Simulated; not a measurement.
# Core levels in a random alloy: Mg7Sb (Sb on 12 % of the Mg sites, one arrangement), part 2 of 4

Aim: core-level shifts of both metals in Mg7Sb (Sb on 12 % of the Mg sites, one arrangement), site by site. Spin–orbit coupling is left out of the bands unless a step names it.

DFT, r2SCAN, plane-wave PAW, default files, scalar-relativistic.

So far: Starting point; Relaxation.

## (3) Valence states

The base run gives the projected DOS, from which the spectra are built.

File input.yaml:

```yaml
crystal:
  lattice:
    - [-4.8602307288, 2.8060555196, 5.2715982199]
    - [-4.8602307288, 2.8060555196, -5.2715982199]
    - [-3.2401538192, -5.6121110392, -5.2715982199]
  atoms:
    - { symbol: Mg, position: [0.6166821774, 0.8787770838, 0.7428458045] }
    - { symbol: Mg, position: [0.1288191033, 0.3705894359, 0.7534282517] }
    - { symbol: Mg, position: [0.2485794158, 0.7458796194, 0.4992856861] }
    - { symbol: Mg, position: [0.7458796194, 0.2485794158, 0.5007143139] }
    - { symbol: Mg, position: [0.8787770838, 0.6166821774, 0.2571541955] }
    - { symbol: Mg, position: [0.3705894359, 0.1288191033, 0.2465717483] }
    - { symbol: Mg, position: [0.5030054783, 0.5030054783, 0.0] }
    - { symbol: Sb, position: [-0.012808375, -0.012808375, 0.0] }
    - { symbol: Sb, position: [0.8461417083, 0.8461417083, 0.5] }
    - { symbol: Mg, position: [0.330327855, 0.330327855, 0.5] }
    - { symbol: Mg, position: [0.4627438974, 0.70451423, 0.2534282517] }
    - { symbol: Mg, position: [0.9545562495, 0.2166511559, 0.2428458045] }
    - { symbol: Mg, position: [0.0874537139, 0.5847539175, -0.0007143139] }
    - { symbol: Mg, position: [0.5847539175, 0.0874537139, 0.0007143139] }
    - { symbol: Mg, position: [0.70451423, 0.4627438974, 0.7465717483] }
    - { symbol: Mg, position: [0.2166511559, 0.9545562495, 0.7571541955] }
kpoints:
  mp_grid: { grid: [4, 4, 4] }
scf:
  occupations: { method: fermi_dirac, width: 0.08 }
  n_extra_bands: 20
hamiltonian:
  xc: r2scan
  pseudopotentials: { kind: paw }
output:
  forces: true
  stress: true
  dos:
    projected: true
    de: 0.05
    e_range: [-30, 12]
    method: { smearing: { sigma: 0.1, scheme: gaussian } }
```

Run with:

```
dft run input.yaml --threads 4 --pin off --max-ram 14336MiB --backend cpu --events-out ev --progress --plain --runs-dir out
```

Numbers of over 12 decimals in the logs are rounded to 6 here.

What it wrote:

```text
[...]
Crystal: 16 atoms, lattice volume = 383.437 Å³
Basis set: ecut = 500 eV, 9757 PW (Γ), exchange–correlation on 240×240×256 points (64 copies of the dense FFT grid, shifted against one another)
Bands: 105, of which v1, the nominal top of the filled ones, is band 85 counted from 1 (84 counted from 0)
Symmetry: 4 space group operations
[...]
k-points: 24 of 64
[...]
SCF iter   1: F=—  HF=-39968.602134 eV  |F-HF|=—  |Δ(HF+E_count)|=         —  Δρ=7.13e-3  dr2=9.13e-2  dr2_τ=4.81e-3  ethr=1.77e-3  ⟨swp⟩=9.0  Hψ=10908  notcnv=0  defer=64
[...]
SCF iter   8: F=-39968.678047 eV  HF=-39968.678047 eV  |F-HF|=7.80e-9  |Δ(HF+E_count)|=   1.38e-7  Δρ=2.44e-6  dr2=3.05e-8  dr2_τ=2.68e-10  ethr=5.88e-11  ⟨swp⟩=13.2  Hψ=12013  notcnv=0
SCF 1 converged in 8 iterations: F = -39968.678047 eV  dr2 = 3.05e-8
[...]
SCF converged after 8 iterations
Free energy (F): -39968.678047 eV
[...]
Internal energy: -39968.534418 eV  (E = F + TS)
E sigma→0 (E₀):  -39968.606232 eV
Entropy (-TS):   -0.143629 eV (-8.977 meV/atom)
Fermi energy:    6.433083 eV
[...]
--- Forces (eV/Å), atoms counted from 1 ---
  atom   1  Mg     0.00110249     0.00294585     0.00919698
  atom   2  Mg     0.00008010     0.00268990    -0.00852988
  atom   3  Mg    -0.00664131     0.00938448     0.00309537
  atom   4  Mg    -0.01144785     0.00105930    -0.00309537
  atom   5  Mg    -0.00199993    -0.00242771    -0.00919698
  atom   6  Mg    -0.00228947    -0.00141432     0.00852988
  atom   7  Mg     0.00442897    -0.00255707    -0.00000000
  atom   8  Sb     0.00237545    -0.00137147    -0.00000000
  atom   9  Sb    -0.00237545     0.00137147     0.00000000
  atom  10  Mg    -0.00442897     0.00255707     0.00000000
  atom  11  Mg     0.00228947     0.00141432    -0.00852988
  atom  12  Mg     0.00199993     0.00242771     0.00919698
  atom  13  Mg     0.01144785    -0.00105930     0.00309537
  atom  14  Mg     0.00664131    -0.00938448    -0.00309537
  atom  15  Mg    -0.00008010    -0.00268990     0.00852988
  atom  16  Mg    -0.00110249    -0.00294585    -0.00919698
  max |Σ_I F_I| component: 0.00e0 eV/Å
--- Stress (GPa, compression-positive) ---
       -1.955646      -0.083255      -0.266509
       -0.083255      -2.051781      -0.461607
       -0.266509      -0.461607      -1.807409
  P = ⅓ Tr σ = -1.9383 GPa (-19.383 kbar)
--- Band table (eV; the first three rows and the last of 24) ---
  k-point 0: bands = [... 81 lower, 5.4155, 6.1642, 6.3863, 6.3872, 7.0465, 7.2712, 7.9410, 8.2102, ... 16 higher]
  k-point 1: bands = [... 81 lower, 4.7310, 5.4025, 5.4898, 6.0622, 6.4699, 7.1765, 7.2692, 7.3581, ... 16 higher]
  k-point 2: bands = [... 81 lower, 5.1041, 5.2429, 5.2429, 5.7526, 5.7526, 5.8882, 5.8882, 6.8354, ... 16 higher]
  k-point 23: bands = [... 81 lower, 5.2827, 6.0501, 6.0501, 6.4852, 6.4852, 6.5176, 6.5176, 7.5219, ... 16 higher]
```

Wall time 92 s (4 threads of Intel Xeon at 2.50GHz (Skylake/Cascade Lake), shared host); peak memory 2.5 GiB; 4.5 min of CPU time.

Numbers from this step:

| Item | Value |
| --- | --- |
| pressure | -1.938 GPa |
| zero of energy | Fermi level |
| share of occupied states in no projected shell | 0.1117 of the occupied states in the window |
| DOS at the Fermi level | 6.978 states/eV/cell |

The DOS has structure finer than the step of the table below, so its rows give means over 2.5 eV, whole bins alone (the curve runs from -30.0 to 4.03 eV). Peaks (eV: height): total -29.77: 96.0; Mg 3s -6.17: 3.86, -5.28: 4.55, -4.88: 3.33, -3.58: 3.37; Mg 3p* 1.12: 5.98, 2.12: 6.66, 2.73: 6.98, 3.33: 8.40; Sb 5p -5.28: 2.22, -4.58: 2.06, -3.27: 3.16, -2.67: 2.77; Sb 5s -10.38: 4.60, -9.88: 5.28.

* holds the states left over by the projection beside any projected weight of its own. Table of DOS by E, zero at the Fermi level; means over each step; values in states/eV/cell:

| E (eV) | total | Mg 3s | Mg 3p* | Sb 5p | Sb 5s | Sb 4d |
| --- | --- | --- | --- | --- | --- | --- |
| -12.5 | 0 | 0 | 0 | 0 | 0 | 0 |
| -10.0 | 1.60 | 0.295 | 0.0134 | 0.00632 | 1.29 | 0 |
| -7.5 | 0.388 | 0.321 | 0.00249 | 0.0536 | 0.0113 | 0 |
| -5.0 | 4.28 | 2.68 | 0.127 | 1.34 | 0.130 | 4.2e-4 |
| -2.5 | 5.97 | 2.79 | 1.20 | 1.90 | 0.0856 | 6.7e-4 |
| 0.0 | 6.60 | 2.40 | 3.39 | 0.757 | 0.0479 | 5.2e-4 |
| 2.5 | 7.92 | 1.35 | 6.20 | 0.349 | 0.0203 | 2.4e-4 |

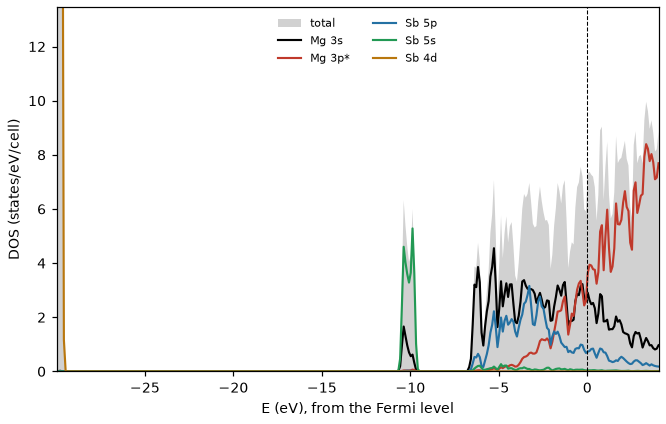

DOS, plotted against E. The peaks of deep states run off the scale.

Sums over each group's atoms; a table of it gives point samples, which can step over narrow peaks. DOS of the group against E, zero at the Fermi level; values in states/eV:

| E (eV) | Sb8: Sb 5p | Mg2: Mg 3s | Mg1: Mg 3s | Mg3: Mg 3s | Sb8: Sb 5s | Mg7: Mg 3s | Sb8: Sb 4d |
| --- | --- | --- | --- | --- | --- | --- | --- |
| -15 | 0 | 0 | 0 | 0 | 0 | 0 | 0 |
| -10 | 0.0224 | 0.276 | 0.197 | 0.205 | 4.08 | 0.00583 | 0 |
| -5 | 1.54 | 0.971 | 0.844 | 0.703 | 0.170 | 0.167 | 3.8e-4 |
| 0 | 0.741 | 0.794 | 0.845 | 0.725 | 0.0426 | 0.363 | 6.1e-4 |

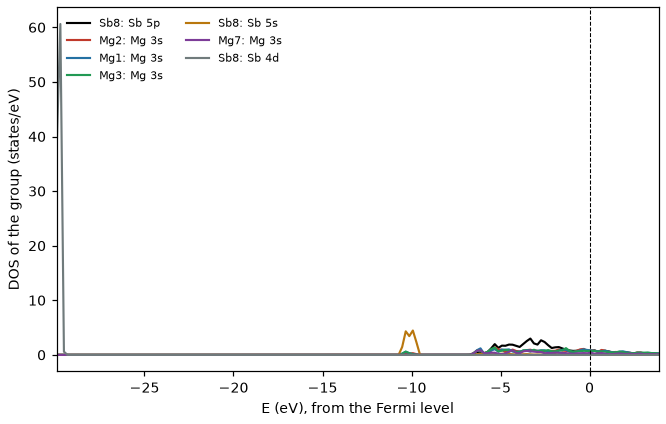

DOS of the group, plotted against E.

Simulated valence spectra by photon energy, shown to 13 eV, since a deeper line would dwarf them at some energies; the 100 % can be that line's tail at the edge; this run's widths, added to any smearing of the DOS itself: Gaussian 0.6 eV, Lorentzian 0.2 eV plus 0.08 an eV of depth. Table of intensity by binding energy, zero at the Fermi level; values in % of the maximum within 13 eV:

| binding energy (eV) | 21.2 eV | 40.8 eV | 400 eV | 1486.7 eV | 8047.8 eV |
| --- | --- | --- | --- | --- | --- |
| 0 | 27.2 | 48.5 | 44.2 | 34.7 | 18.2 |
| 2 | 73.2 | 87.6 | 84.4 | 78.3 | 46.0 |
| 4 | 83.1 | 85.9 | 88.2 | 87.1 | 52.7 |
| 6 | 34.0 | 51.4 | 55.9 | 48.5 | 28.5 |
| 8 | 3.16 | 5.89 | 13.3 | 13.1 | 10.3 |
| 10 | 3.37 | 24.7 | 71.0 | 80.3 | 98.6 |
| 12 | - | 3.08 | 13.4 | 13.4 | 10.6 |

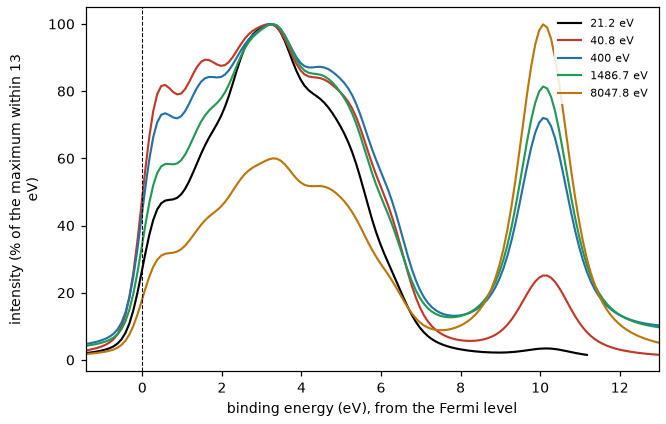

Intensity, plotted against binding energy.

Maxima picked by a test of local sharpness, so broad peaks and shoulders can be missing; peaks within 0.45 eV of a curve's cut are left out. Valence peaks, by row:

| photon energy (eV) | binding energy (eV) | height (% of the maximum within 13 eV) | main shell | its share (%) |
| --- | --- | --- | --- | --- |
| 21.2 | 3.25 | 100 | Sb 5p | 85.19 |
| 40.8 | 10.1 | 25.22 | Sb 5s | 66.89 |
| 40.8 | 3.2 | 100 | Mg 3s | 53.35 |
| 40.8 | 1.6 | 89.45 | Mg 3s | 57 |
| 40.8 | 0.55 | 81.97 | Mg 3s | 57.76 |
| 400 | 10.1 | 72.17 | Sb 5s | 82.05 |
| 400 | 3.25 | 100 | Mg 3s | 50.3 |
| 400 | 0.55 | 73.48 | Mg 3s | 60.66 |
| 1487 | 10.1 | 81.5 | Sb 5s | 87.94 |
| 1487 | 3.3 | 100 | Sb 5p | 60.78 |
| 8048 | 10.1 | 100 | Sb 5s | 97.1 |
| 8048 | 3.3 | 60.04 | Sb 5p | 68.33 |

Shapes are the site's partial DOS without matrix elements, which overweights lines from ligand s bands. The intensity, Mg L2,3 by emission energy less the core level's binding energy, zero at the Fermi level; read off at these points:

| emission energy less the core level's binding energy (eV) | intensity, Mg L2,3 (% of the unpolarised maximum) |
| --- | --- |
| -28.0 | 0.0730 |
| -26.0 | 0.0754 |
| -24.0 | 0.0900 |
| -22.0 | 0.113 |
| -20.0 | 0.148 |
| -18.0 | 0.206 |
| -16.0 | 0.310 |
| -14.0 | 0.554 |
| -12.0 | 1.71 |
| -10.0 | 13.6 |
| -8.0 | 4.46 |
| -6.0 | 72.3 |
| -4.0 | 91.9 |
| -3.3 | 99.9 |
| -2.0 | 89.9 |
| 0.0 | 53.3 |

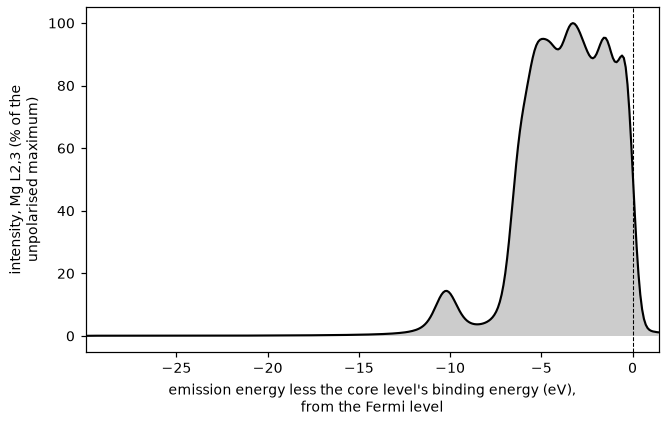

Intensity, Mg L2,3 against emission energy less the core level's binding energy.

Sums over each group's atoms; left-over states aren't shared out by site. Site centres, by row:

| group | element | shell | occupied states | centre of occupied part (eV) | centre up to the window's top (eV) |
| --- | --- | --- | --- | --- | --- |
| Mg1 | Mg | 3s | 5.162 | -3.617 | -2.197 |
| Mg2 | Mg | 3s | 5.254 | -3.527 | -2.181 |
| Mg3 | Mg | 3s | 5.182 | -3.624 | -2.184 |
| Mg7 | Mg | 3s | 2.768 | -3.58 | -2.377 |
| Sb8 | Sb | 5s | 3.857 | -9.043 | -8.775 |
| Sb8 | Sb | 5p | 9.262 | -3.282 | -2.487 |
| Sb8 | Sb | 4d | 19.98 | -29.8 | -29.8 |

Window up to 4.0 eV. Shell moments, by row:

| element | shell | occupied states an atom | centre of occupied part (eV) | rms width of occupied part (eV) | centre up to the window's top (eV) | rms width up to the window's top (eV) |
| --- | --- | --- | --- | --- | --- | --- |
| Mg | 3s | 1.312 | -3.587 | 2.326 | -2.215 | 3.105 |
| Mg | 3p* | 0.4622 | -1.546 | 1.325 | 1.467 | 1.986 |
| Sb | 5s | 1.928 | -9.043 | 2.484 | -8.775 | 2.97 |
| Sb | 5p | 4.631 | -3.282 | 1.536 | -2.487 | 2.324 |
| Sb | 4d | 9.989 | -29.8 | 0.3655 | -29.8 | 0.4392 |

Shapes are the site's partial DOS without matrix elements, which overweights lines from ligand s bands. Emission peaks, by row:

| line | energy (eV) | height (%) |
| --- | --- | --- |
| Mg L2,3 | -10.2 | 14.44 |
| Mg L2,3 | -4.9 | 94.97 |
| Mg L2,3 | -3.25 | 100 |
| Mg L2,3 | -1.55 | 95.4 |
| Mg L2,3 | -0.55 | 89.64 |

Recipe: projected DOS times atomic cross section and asymmetry factor (linear light, 0° from the polarisation), occupied states only, Fermi edge at 77 K, a Lorentzian width of 0.2 eV growing by 0.08 eV per eV of binding energy, and a resolution of 0.6 eV. Curves are cut 10 eV under the photon energy, above any shell that the free atom's threshold puts out of reach, or at the lower edge of the window: 11.2 eV at 21.2 eV, 28.8 eV at 40.8 eV, 30 eV at 400 eV, 30 eV at 1486.7 eV and 30 eV at 8047.8 eV. A star in tables and legends marks shells that hold the states left over by the projection (11.2 % of the filled ones), a stand-in for orbitals that the files don't project on. Matrix elements of the solid and inelastic losses aren't modelled, nor non-dipole terms, which matter above 3 keV.

How the area divides among the shells (%):

| shell | 21.2 eV | 40.8 eV | 400 eV | 1486.7 eV | 8047.8 eV |
| --- | --- | --- | --- | --- | --- |
| Mg 3s | 20.4 | 56.9 | 10.4 | 7.4 | 10.5 |
| Mg 3p* | 0.6 | 7.8 | 0.7 | 0.1 | 0.0 |
| Sb 5s | 0.1 | 6.7 | 4.6 | 6.2 | 30.4 |
| Sb 5p | 78.8 | 28.6 | 5.6 | 9.3 | 22.7 |
| Sb 4d | 0.0 | 0.0 | 78.8 | 77.0 | 36.4 |

Cross sections used, in Mb an electron:

| shell | 21.2 eV | 40.8 eV | 400 eV | 1486.7 eV | 8047.8 eV |
| --- | --- | --- | --- | --- | --- |
| Mg 3s | 0.12 | 0.085 | 0.0030 | 1.8e-4 | 2.0e-6 |
| Mg 3p* | 0.039 | 0.047 | 6.8e-4 | 1.3e-5 | 2.9e-8 |
| Sb 5s | 0.016 | 0.051 | 0.0063 | 7.3e-4 | 2.8e-5 |
| Sb 5p | 0.97 | 0.11 | 0.0039 | 5.0e-4 | 1.1e-5 |
| Sb 4d | - | - | 0.059 | 0.0043 | 2.1e-5 |

The largest force component on a free atom is 0.011 eV/Å, so the atoms are at rest for these settings too. At the Fermi level the DOS is 6.98 states/eV a cell.

(Part 2 of 4 ends here.)

[Logs are printed without paths, hosts, clocks, repeated set-up lines and the standing remarks that a program may print on its own settings, such as how far it seeks lower states.]

[Hosts, paths, dates, database ids (printed as entryN), source tags and the programs' standing remarks are cut or masked in the printed files.]

[Maps of the electrostatic potential energy from the program leave out the sawtooth potential of an applied field or a dipole correction, so their vacuum need not be flat; work functions include it.]
